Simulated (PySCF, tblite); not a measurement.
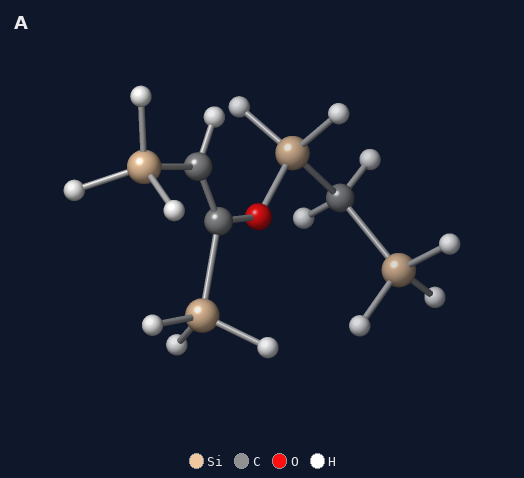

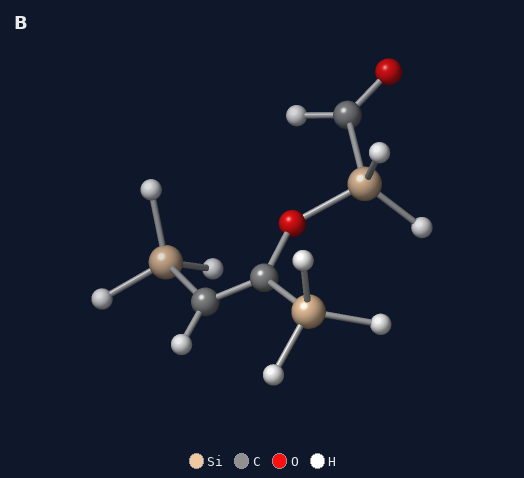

Two related species, optimised with GFN2-xTB; properties computed with PySCF 2.14.0. Both: charge 0, singlet.

### What are A and B?

A is C3H14OSi4 ([SiH3]/C=C(\[SiH3])O[SiH2]C[SiH3]), B is C3H10O2Si3 (O=C[SiH2]O/C([SiH3])=C\[SiH3]).

Compare them. With PBE0/pcSseg-1: dipole moment (D), HOMO–LUMO gap (eV), HOMO energy (Kohn–Sham orbital) (eV).

```tsv
quantity	A	B
dipole moment (D)	1.02	2.93
HOMO–LUMO gap (eV)	6.56	5.46
HOMO energy (Kohn–Sham orbital) (eV)	−7.25	−7.10
```

Each is one conformer, and GFN2-xTB frequency runs at these geometries show minima.

The geometry is semi-empirical. Around Si such bond lengths and angles can be off by a tenth of an ångström or more and by several degrees, and values that hang on the shape move with them.
